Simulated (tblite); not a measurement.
Run report: C$_{7}$H$_{14}$F$_{2}$Si, geometry relaxation (part 1 of 2)

System: C$_{7}$H$_{14}$F$_{2}$Si.
Method: GFN2-xTB geometry optimisation, gas phase (tblite 0.8.0).

It belongs to a series of runs on one base structure; here: constitutional isomer.

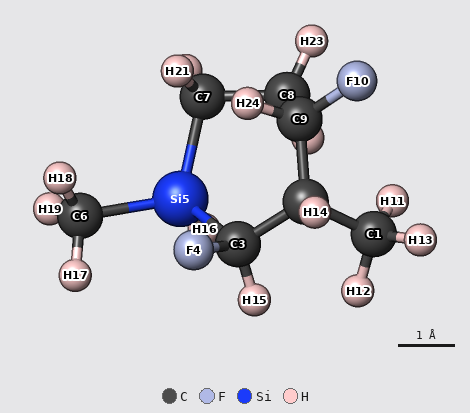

Fig. 1: The structure as given in the input (ball-and-stick view, seen at a tilt; atoms are numbered from 1 in the order of the input).

## The input
```
{"job": {"kind": "relax", "xc": "GFN2-xTB", "basis": "xTB"}, "charge": 0, "multiplicity": 1}
C      2.500500    -0.408800    -0.155000
C      1.316800    -0.043800     0.716400
C      0.268700    -1.100600     0.646000
F     -0.254200    -1.252200     1.914600
Si    -1.158000    -0.691400    -0.461200
C     -2.740700    -1.354100     0.254800
C     -1.232400     1.172700    -0.734800
C      0.241700     1.564900    -0.867100
C      0.825600     1.354900     0.507300
F      1.751600     2.319000     0.817600
H      2.514900     0.150600    -1.100200
H      2.406100    -1.501700    -0.375100
H      3.459700    -0.240400     0.383000
H      1.721900    -0.062900     1.770900
H      0.737700    -2.038000     0.358300
H     -0.862400    -1.273100    -1.780700
H     -2.507500    -2.376100     0.643700
H     -3.106700    -0.688100     1.052100
H     -3.468600    -1.461700    -0.551100
H     -1.811300     1.455100    -1.610300
H     -1.612300     1.620100     0.208900
H      0.649200     0.817000    -1.593100
H      0.379600     2.575600    -1.263400
H     -0.031500     1.482800     1.225800
```

The first line tells a small driver script what to run in tblite; the rest is the geometry in Å.

Hardware: 1 CPU thread, shared host.

Command:
```bash
OMP_NUM_THREADS=1 python <driver script> task.json out
```

## The program's output
```
step      E/eV     max force
  0    -905.97953    2.647
  1    -906.22513    0.877
  2    -906.31545    0.603
  3    -906.38262    0.535
  4    -906.45592    0.587
  5    -906.50723    0.497
  6    -906.53438    0.323
  7    -906.55148    0.289
  8    -906.57008    0.387
  9    -906.59445    0.497
 10    -906.61912    0.408
 11    -906.63875    0.317
 12    -906.65354    0.230
 13    -906.66576    0.309
 14    -906.67765    0.317
 15    -906.68815    0.186
 16    -906.69630    0.199
 17    -906.70305    0.184
 18    -906.70830    0.149
 19    -906.71182    0.105
 20    -906.71471    0.096
 21    -906.71778    0.141
 22    -906.72120    0.183
 23    -906.72479    0.153
 24    -906.72832    0.143
 25    -906.73188    0.137
 26    -906.73569    0.124
 27    -906.73979    0.138
 28    -906.74420    0.127
 29    -906.74897    0.160
 30    -906.75406    0.146
 31    -906.75958    0.169
 32    -906.76562    0.182
 33    -906.77203    0.199
 34    -906.77875    0.183
 35    -906.78567    0.163
 36    -906.79247    0.192
 37    -906.79942    0.226
 38    -906.80741    0.240
 39    -906.81652    0.234
 40    -906.82535    0.211
 41    -906.81137    0.636
 42    -906.83757    0.240
 43    -906.84248    0.185
 44    -906.85458    0.181
 45    -906.85912    0.164
 46    -906.86316    0.161
 47    -906.86670    0.141
 48    -906.87068    0.119
 49    -906.87566    0.158
 50    -906.87922    0.119
 51    -906.88221    0.120
 52    -906.88506    0.118
 53    -906.88864    0.130
 54    -906.89139    0.112
 55    -906.89314    0.073
 56    -906.89431    0.062
 57    -906.89546    0.074
 58    -906.89669    0.090
 59    -906.89816    0.106
 60    -906.89974    0.120
 61    -906.90134    0.096
 62    -906.90268    0.074
 63    -906.90364    0.060
 64    -906.90428    0.058
 65    -906.90481    0.061
 66    -906.90529    0.060
 67    -906.90572    0.043
 68    -906.90607    0.038
 69    -906.90633    0.035
 70    -906.90651    0.021
 71    -906.90662    0.017
 72    -906.90670    0.018
 73    -906.90678    0.019
 74    -906.90690    0.022
 75    -906.90705    0.027
 76    -906.90723    0.029
 77    -906.90741    0.028
 78    -906.90757    0.027
 79    -906.90773    0.029
 80    -906.90792    0.027
 81    -906.90811    0.028
 82    -906.90828    0.027
 83    -906.90843    0.022
 84    -906.90858    0.021
 85    -906.90871    0.021
 86    -906.90881    0.021
 87    -906.90890    0.022
 88    -906.90898    0.019
 89    -906.90905    0.018
 90    -906.90912    0.017
 91    -906.90920    0.023
 92    -906.90930    0.021
 93    -906.90940    0.019
 94    -906.90948    0.015
 95    -906.90954    0.016
 96    -906.90960    0.018
 97    -906.90966    0.014
 98    -906.90970    0.012
 99    -906.90972    0.015
100    -906.90975    0.015
101    -906.90980    0.018
102    -906.90986    0.017
103    -906.90991    0.012
104    -906.90994    0.012
105    -906.90997    0.013
106    -906.91000    0.015
107    -906.91005    0.016
108    -906.91008    0.010
109    -906.91010    0.009
```

## Trajectory as extended XYZ (Å, eV, eV/Å), 20 of the 110 frames kept, from step=0 to step=109
```
24
Properties=species:S:1:pos:R:3:forces:R:3 step=0 energy=-905.97953
C     2.5005   -0.4088   -0.1550    0.8830  -0.7330  -0.4490
C     1.3168   -0.0438    0.7164    2.1750   0.0970   1.5060
C     0.2687   -1.1006    0.6460    0.0150  -0.0390   0.3550
F    -0.2542   -1.2522    1.9146   -0.1800  -0.3680   0.6030
Si   -1.1580   -0.6914   -0.4612   -0.9790   0.1590  -1.6060
C    -2.7407   -1.3541    0.2548   -0.1260  -0.8490   0.3840
C    -1.2324    1.1727   -0.7348    0.1040   0.1710   0.5910
C     0.2417    1.5649   -0.8671   -0.4740  -0.6120  -1.0690
C     0.8256    1.3549    0.5073   -1.3390   0.5200   0.3630
F     1.7516    2.3190    0.8176    0.3100  -0.2010   0.0480
H     2.5149    0.1506   -1.1002    0.1070  -0.2710   0.3460
H     2.4061   -1.5017   -0.3751    0.5490   0.9130  -0.0940
H     3.4597   -0.2404    0.3830   -0.6370  -0.0530  -0.5530
H     1.7219   -0.0629    1.7709   -0.4200  -0.0370  -0.5570
H     0.7377   -2.0380    0.3583   -0.0700  -0.3730   0.3570
H    -0.8624   -1.2731   -1.7807    0.0790  -0.1250  -0.1090
H    -2.5075   -2.3761    0.6437   -0.5770   0.9100  -0.0520
H    -3.1067   -0.6881    1.0521   -0.0620  -0.6380  -0.3510
H    -3.4686   -1.4617   -0.5511   -0.0410   0.0910   0.4500
H    -1.8113    1.4551   -1.6103   -0.0890   0.1390   0.2460
H    -1.6123    1.6201    0.2089   -0.3060   0.1900  -0.9690
H     0.6492    0.8170   -1.5931    0.1710   0.9390   0.3380
H     0.3796    2.5756   -1.2634    0.0790  -0.1350   0.2750
H    -0.0315    1.4828    1.2258    0.8240   0.3060  -0.0540
24
Properties=species:S:1:pos:R:3:forces:R:3 step=6 energy=-906.53438
C     2.5468   -0.4194   -0.1619    0.0680  -0.0450  -0.0050
C     1.3831   -0.0534    0.7684   -0.0160  -0.0830  -0.0010
C     0.2579   -1.0915    0.6752   -0.0450  -0.1160   0.0140
F    -0.2698   -1.2907    1.9541   -0.1260   0.2060  -0.0440
Si   -1.1979   -0.7126   -0.5535    0.0830  -0.0700   0.1880
C    -2.7601   -1.3904    0.2422   -0.1820  -0.1190   0.0840
C    -1.2577    1.1709   -0.7527    0.0430   0.0600  -0.0700
C     0.2144    1.5534   -0.8689    0.0710   0.0720   0.0250
C     0.8182    1.3496    0.5202    0.0110   0.0670   0.0990
F     1.7879    2.2965    0.7899    0.2500  -0.0150  -0.1850
H     2.5364    0.1392   -1.0941   -0.0500   0.0830   0.0730
H     2.5072   -1.4755   -0.4231    0.0530   0.0140   0.0500
H     3.4980   -0.2333    0.3272    0.0280   0.0900  -0.0080
H     1.7388   -0.0620    1.8133   -0.0070  -0.0650  -0.2420
H     0.6972   -2.0663    0.4420    0.0380  -0.0620  -0.0370
H    -0.8413   -1.3196   -1.8561   -0.0310   0.0260   0.1420
H    -2.5849   -2.3631    0.6856   -0.0360  -0.1300  -0.1000
H    -3.1352   -0.7613    1.0409    0.0350   0.1540   0.0370
H    -3.5409   -1.4724   -0.5010   -0.1470  -0.1240  -0.0310
H    -1.8469    1.4952   -1.6035    0.0960  -0.0480  -0.2900
H    -1.6946    1.6900    0.1030   -0.0040  -0.1090  -0.0060
H     0.7128    0.9144   -1.6032   -0.0520   0.0430   0.0500
H     0.3757    2.5749   -1.2105   -0.1160   0.1990   0.2270
H     0.0433    1.5473    1.2742    0.0360  -0.0270   0.0290
24
Properties=species:S:1:pos:R:3:forces:R:3 step=11 energy=-906.63875
C     2.5720   -0.4184   -0.1633   -0.1020   0.0770  -0.0360
C     1.3888   -0.0755    0.7556   -0.0830   0.0070   0.0050
C     0.2498   -1.1116    0.6828   -0.0560   0.1260  -0.1230
F    -0.3199   -1.2309    1.9574    0.1350   0.0660  -0.0930
Si   -1.2218   -0.7333   -0.5357   -0.0700   0.0640  -0.0630
C    -2.8130   -1.4247    0.2466    0.1360   0.0820  -0.0870
C    -1.2575    1.1660   -0.7909    0.0220  -0.1340   0.0890
C     0.2109    1.5864   -0.8419   -0.0510  -0.0070   0.0580
C     0.8454    1.3510    0.5305    0.0420  -0.1130  -0.0930
F     1.8813    2.2596    0.7118   -0.0870  -0.1750   0.0260
H     2.5284    0.1646   -1.0750    0.0000  -0.0090  -0.1660
H     2.5733   -1.4724   -0.4286   -0.0290  -0.0040   0.0160
H     3.5264   -0.1937    0.3082   -0.1150   0.0570   0.0980
H     1.7571   -0.0936    1.7842    0.0130  -0.0650   0.1520
H     0.6866   -2.1008    0.4784   -0.0960   0.1180   0.1120
H    -0.8439   -1.3337   -1.8312   -0.0400  -0.0450   0.0590
H    -2.6397   -2.4088    0.6744   -0.0140   0.0910   0.0190
H    -3.1391   -0.7559    1.0426   -0.0560  -0.1630  -0.0330
H    -3.6190   -1.5197   -0.4773    0.0940   0.0810   0.0520
H    -1.8024    1.4807   -1.6881    0.2380  -0.1810   0.1050
H    -1.7358    1.6805    0.0454   -0.0480  -0.0440  -0.0400
H     0.7278    0.9855   -1.5936    0.0070   0.1950  -0.0480
H     0.3313    2.6430   -1.0983   -0.0590  -0.0590   0.0360
H     0.1013    1.5756    1.3135    0.2180   0.0340  -0.0470
24
Properties=species:S:1:pos:R:3:forces:R:3 step=17 energy=-906.70305
C     2.5668   -0.4041   -0.1802    0.0070  -0.0390  -0.0120
C     1.3850   -0.0949    0.7455    0.0530   0.0890  -0.0530
C     0.2300   -1.0969    0.6713    0.0590  -0.0200   0.1150
F    -0.3319   -1.1544    1.9487   -0.0950   0.0150   0.1570
Si   -1.2332   -0.7494   -0.5346   -0.1200  -0.0090  -0.0960
C    -2.8291   -1.4356    0.2403    0.0160   0.0280   0.0320
C    -1.2425    1.1370   -0.7900    0.0040  -0.0510  -0.0370
C     0.2080    1.6064   -0.8066   -0.0480   0.0590  -0.0230
C     0.8810    1.3341    0.5326    0.0230   0.1170  -0.0190
F     1.9609    2.1941    0.6590    0.0810   0.0380   0.0560
H     2.5178    0.1667   -1.1053   -0.0390  -0.0940   0.0350
H     2.6081   -1.4614   -0.4264   -0.0180  -0.0310  -0.0040
H     3.4965   -0.1372    0.3194   -0.0380   0.0270  -0.0710
H     1.7561   -0.1424    1.7782   -0.0180  -0.0310  -0.0200
H     0.6471   -2.0959    0.5248    0.0290  -0.1290  -0.0480
H    -0.8605   -1.3744   -1.8125   -0.0200  -0.0820  -0.0540
H    -2.6678   -2.4205    0.6690    0.0510   0.0100  -0.0390
H    -3.1634   -0.7904    1.0493    0.0030   0.0000   0.0100
H    -3.6486   -1.5207   -0.4686    0.1360   0.0660  -0.0490
H    -1.7064    1.4073   -1.7392   -0.0590  -0.0280   0.0670
H    -1.7910    1.6595   -0.0027    0.0400  -0.0320  -0.0660
H     0.7433    1.1047   -1.6152    0.0070   0.0350   0.0310
H     0.2659    2.6811   -0.9936   -0.0140   0.0380   0.0260
H     0.1964    1.6070    1.3443   -0.0390   0.0230   0.0630
24
Properties=species:S:1:pos:R:3:forces:R:3 step=23 energy=-906.72479
C     2.5531   -0.4138   -0.1887   -0.0020  -0.0140  -0.0320
C     1.3766   -0.0948    0.7417    0.0710  -0.0170   0.0010
C     0.2189   -1.1005    0.6866    0.0800   0.0320   0.0240
F    -0.3465   -1.1257    1.9686   -0.0180  -0.0270  -0.0630
Si   -1.2293   -0.7663   -0.5458    0.1440   0.0260   0.0430
C    -2.8179   -1.4279    0.2434   -0.0130  -0.0280  -0.0240
C    -1.2299    1.1156   -0.7992    0.0060   0.1000  -0.0080
C     0.2047    1.6352   -0.7936    0.0400  -0.0140   0.0040
C     0.8947    1.3496    0.5382   -0.0290  -0.0440   0.0450
F     1.9977    2.1848    0.6620   -0.0480  -0.0190  -0.0360
H     2.4910    0.1326   -1.1261   -0.0810  -0.0590  -0.0200
H     2.6096   -1.4759   -0.4173   -0.0140   0.0200   0.0720
H     3.4805   -0.1101    0.2947   -0.0360  -0.0420  -0.0660
H     1.7566   -0.1587    1.7715   -0.0160   0.0510  -0.0390
H     0.6323   -2.1077    0.5476   -0.0070   0.0420   0.0710
H    -0.8805   -1.4231   -1.8188   -0.0050  -0.0260   0.0270
H    -2.6572   -2.4208    0.6501   -0.0070  -0.0300  -0.0070
H    -3.1686   -0.8002    1.0578    0.0540   0.0290  -0.0100
H    -3.6120   -1.4942   -0.4906   -0.0650  -0.0030  -0.0360
H    -1.7014    1.3731   -1.7456    0.0040   0.0280  -0.0670
H    -1.7981    1.6349   -0.0292   -0.0430  -0.0260   0.0980
H     0.7553    1.1657   -1.6089    0.0600   0.0450  -0.0220
H     0.2300    2.7171   -0.9545   -0.0270  -0.0350   0.0220
H     0.2287    1.6311    1.3636   -0.0490   0.0120   0.0230
24
Properties=species:S:1:pos:R:3:forces:R:3 step=29 energy=-906.74897
C     2.5229   -0.4355   -0.2122   -0.0410  -0.0050   0.0350
C     1.3804   -0.0886    0.7468   -0.0890  -0.0700   0.0550
C     0.2311   -1.0973    0.7116   -0.1550  -0.0350  -0.0180
F    -0.3759   -1.0972    1.9751    0.0590   0.0860  -0.0040
Si   -1.1900   -0.7716   -0.5517   -0.0090  -0.1260  -0.0070
C    -2.7922   -1.4237    0.2198   -0.0220  -0.0070  -0.0110
C    -1.2179    1.1102   -0.8143    0.0400  -0.0920   0.0330
C     0.2020    1.6688   -0.7747    0.0180   0.0060   0.0330
C     0.8926    1.3582    0.5525    0.0490  -0.0320  -0.0040
F     2.0116    2.1732    0.6556   -0.0110   0.0830   0.0230
H     2.3969    0.0442   -1.1784   -0.0230  -0.0790  -0.0200
H     2.5970   -1.5094   -0.3629   -0.0460  -0.0050   0.0060
H     3.4626   -0.0930    0.2121    0.0260   0.0760  -0.0630
H     1.7758   -0.1424    1.7683    0.0760   0.0360   0.0320
H     0.6327   -2.1142    0.6185    0.0550   0.0830  -0.0160
H    -0.9012   -1.4968   -1.7997    0.1150   0.0410  -0.0200
H    -2.6534   -2.4277    0.6092   -0.0140   0.0060  -0.0270
H    -3.1301   -0.8027    1.0445    0.0100   0.0060  -0.0120
H    -3.5813   -1.4589   -0.5236   -0.0480  -0.0040   0.0270
H    -1.6895    1.3597   -1.7655    0.0470   0.0550   0.0590
H    -1.8110    1.5829   -0.0274    0.0300   0.0400  -0.0720
H     0.8005    1.2716   -1.5977   -0.1040  -0.0150   0.0100
H     0.1822    2.7551   -0.8890    0.0130   0.0390   0.0340
H     0.2424    1.6547    1.3906    0.0220  -0.0880  -0.0770
24
Properties=species:S:1:pos:R:3:forces:R:3 step=34 energy=-906.77875
C     2.4792   -0.4628   -0.2335    0.0340  -0.0370  -0.0810
C     1.3801   -0.0873    0.7602    0.1010   0.1160  -0.0940
C     0.2227   -1.0893    0.7443    0.1470   0.1050   0.0320
F    -0.3983   -1.0307    1.9934   -0.0200  -0.0080   0.0430
Si   -1.1593   -0.8077   -0.5679   -0.0200   0.1250  -0.0320
C    -2.7816   -1.4268    0.1853    0.0110   0.0130   0.0040
C    -1.1911    1.0826   -0.8151   -0.0180   0.0820  -0.0320
C     0.2035    1.6991   -0.7438   -0.0320  -0.0010  -0.0380
C     0.9074    1.3594    0.5639   -0.0290   0.0710  -0.0240
F     2.0207    2.1859    0.6584   -0.0050  -0.0380   0.1110
H     2.2735   -0.0930   -1.2358   -0.0650  -0.0200   0.0540
H     2.5674   -1.5443   -0.2935    0.1160  -0.0240   0.0320
H     3.4338   -0.0467    0.0891   -0.1130  -0.0200  -0.0620
H     1.8177   -0.1150    1.7692   -0.0410  -0.0980  -0.0570
H     0.6552   -2.0948    0.6901   -0.0980  -0.0400   0.0560
H    -0.8567   -1.5583   -1.7938    0.1480   0.0480  -0.0420
H    -2.6629   -2.4395    0.5567   -0.0630  -0.0130  -0.0030
H    -3.0800   -0.8030    1.0229   -0.0450  -0.0330   0.0130
H    -3.5841   -1.4247   -0.5454    0.0040  -0.0030   0.0320
H    -1.6422    1.3653   -1.7653   -0.0220  -0.0890  -0.0490
H    -1.8167    1.5408   -0.0448    0.0370  -0.0310   0.0320
H     0.8099    1.3803   -1.5929   -0.0190  -0.0550   0.0170
H     0.1358    2.7922   -0.7941   -0.0070  -0.0830   0.0030
H     0.2543    1.6382    1.3999   -0.0020   0.0330   0.0840
24
Properties=species:S:1:pos:R:3:forces:R:3 step=40 energy=-906.82535
C     2.4076   -0.5215   -0.2963   -0.0010   0.0670  -0.0100
C     1.3954   -0.0681    0.7520   -0.0100  -0.1720   0.0720
C     0.2250   -1.0492    0.7955   -0.0640  -0.0660   0.0590
F    -0.4210   -0.9095    2.0272   -0.0400   0.1040  -0.0300
Si   -1.1023   -0.8277   -0.5919    0.0450  -0.0690   0.1070
C    -2.7520   -1.4239    0.1339   -0.0710  -0.0470   0.0280
C    -1.1625    1.0606   -0.8311    0.0490   0.0150   0.0630
C     0.1990    1.7406   -0.7037    0.0790   0.0170   0.0320
C     0.9203    1.3832    0.5929   -0.0100  -0.1870   0.0680
F     2.0301    2.2115    0.7312   -0.1250  -0.0620  -0.0820
H     2.0389   -0.3399   -1.3048    0.0310  -0.0880   0.0670
H     2.5977   -1.5904   -0.1735    0.0310   0.1910  -0.0830
H     3.3431    0.0167   -0.1585   -0.0350   0.0110  -0.0860
H     1.8832   -0.1154    1.7365    0.0300   0.0100  -0.0430
H     0.6324   -2.0672    0.8304   -0.0410   0.0120  -0.0460
H    -0.6897   -1.5945   -1.7861    0.0130   0.1260   0.0970
H    -2.7026   -2.4546    0.4682    0.0920  -0.0500  -0.0050
H    -3.0267   -0.8256    0.9978    0.0280   0.0280   0.0490
H    -3.5723   -1.3626   -0.5712    0.0210   0.0600  -0.1410
H    -1.5984    1.3311   -1.7932   -0.0270   0.0100   0.0700
H    -1.8087    1.4695   -0.0522   -0.1040   0.0450  -0.0580
H     0.8178    1.5087   -1.5708    0.0900  -0.0350   0.0660
H     0.0636    2.8240   -0.6732    0.0000   0.0700  -0.1390
H     0.2702    1.6240    1.4484    0.0190   0.0080  -0.0540
24
Properties=species:S:1:pos:R:3:forces:R:3 step=46 energy=-906.86316
C     2.3800   -0.5307   -0.3282   -0.0040  -0.0250   0.0110
C     1.4011   -0.0820    0.7530   -0.0360   0.0210   0.0120
C     0.2175   -1.0420    0.8287   -0.0180  -0.0200   0.0110
F    -0.4365   -0.8343    2.0459    0.0460  -0.0400  -0.0130
Si   -1.0858   -0.8222   -0.5677    0.0350  -0.0030  -0.0080
C    -2.7495   -1.4285    0.1190    0.0740   0.0190  -0.0220
C    -1.1584    1.0608   -0.8166   -0.0510   0.0090  -0.0030
C     0.2044    1.7378   -0.6926   -0.0140  -0.0110  -0.0230
C     0.9053    1.3665    0.6122    0.0320   0.0600  -0.0070
F     1.9940    2.2127    0.7695    0.0950  -0.0100  -0.0430
H     1.9409   -0.4590   -1.3202    0.0240   0.0220   0.0240
H     2.6490   -1.5706   -0.1502    0.0040   0.0030  -0.0350
H     3.2957    0.0556   -0.2901   -0.1120   0.1080  -0.0400
H     1.9249   -0.1285    1.7172    0.0080   0.0290   0.0030
H     0.5973   -2.0693    0.8725   -0.0270   0.0110   0.1190
H    -0.5678   -1.5231   -1.7572   -0.0930   0.0000   0.0290
H    -2.7018   -2.4676    0.4325   -0.0200   0.0260  -0.0690
H    -3.0084   -0.8388    0.9969   -0.0430  -0.0510  -0.0370
H    -3.5504   -1.3241   -0.6079    0.0560  -0.0330   0.0400
H    -1.6030    1.3178   -1.7774    0.0260   0.0210  -0.0190
H    -1.8229    1.4712   -0.0531    0.0130   0.0760   0.0010
H     0.8461    1.4912   -1.5413   -0.0370  -0.0540   0.0570
H     0.0669    2.8254   -0.7004    0.0860  -0.0740   0.0400
H     0.2497    1.6013    1.4632   -0.0440  -0.0830  -0.0290
24
Properties=species:S:1:pos:R:3:forces:R:3 step=52 energy=-906.88506
C     2.3606   -0.5281   -0.3453    0.0070  -0.0060  -0.0860
C     1.4007   -0.0961    0.7567   -0.0010   0.0440  -0.0150
C     0.2119   -1.0433    0.8591   -0.0100  -0.0090   0.0250
F    -0.4440   -0.7943    2.0660   -0.0050   0.0270   0.0420
Si   -1.0723   -0.8136   -0.5489   -0.0710   0.0210  -0.0140
C    -2.7379   -1.4335    0.1074   -0.0370  -0.0150  -0.0250
C    -1.1598    1.0694   -0.8097    0.0020   0.0000  -0.0200
C     0.2092    1.7327   -0.6769   -0.0090  -0.0040  -0.0810
C     0.9143    1.3527    0.6194   -0.0380   0.0560  -0.0240
F     2.0175    2.1865    0.7541   -0.0320  -0.0190   0.0690
H     1.8950   -0.5062   -1.3280   -0.0770   0.0010   0.0420
H     2.6910   -1.5491   -0.1574    0.0710   0.0940  -0.0020
H     3.2242    0.1352   -0.3638   -0.0270  -0.0710   0.0350
H     1.9447   -0.1309    1.7084    0.0420  -0.0250   0.0450
H     0.5672   -2.0747    0.9499    0.0500  -0.0150  -0.0120
H    -0.5622   -1.5091   -1.7420   -0.0500  -0.0180   0.0050
H    -2.7023   -2.4818    0.3853    0.0230  -0.0030  -0.0100
H    -3.0219   -0.8684    0.9926   -0.0060  -0.0470  -0.0080
H    -3.5250   -1.3143   -0.6296    0.0000   0.0030  -0.0220
H    -1.5823    1.3091   -1.7862    0.0400   0.0170   0.0100
H    -1.8394    1.5041   -0.0721    0.0600  -0.0040   0.0060
H     0.8541    1.4741   -1.5171   -0.0430  -0.0250  -0.0490
H     0.0916    2.8220   -0.6809    0.0550  -0.0600   0.0140
H     0.2534    1.5774    1.4665    0.0570   0.0560   0.0730
```

Cost: the GFN2-xTB geometry optimisation behind this (24 atoms in its input) took 2 s on one thread of Arm Neoverse N1, with a peak memory of 0.18 GiB. The machine was shared with other jobs.
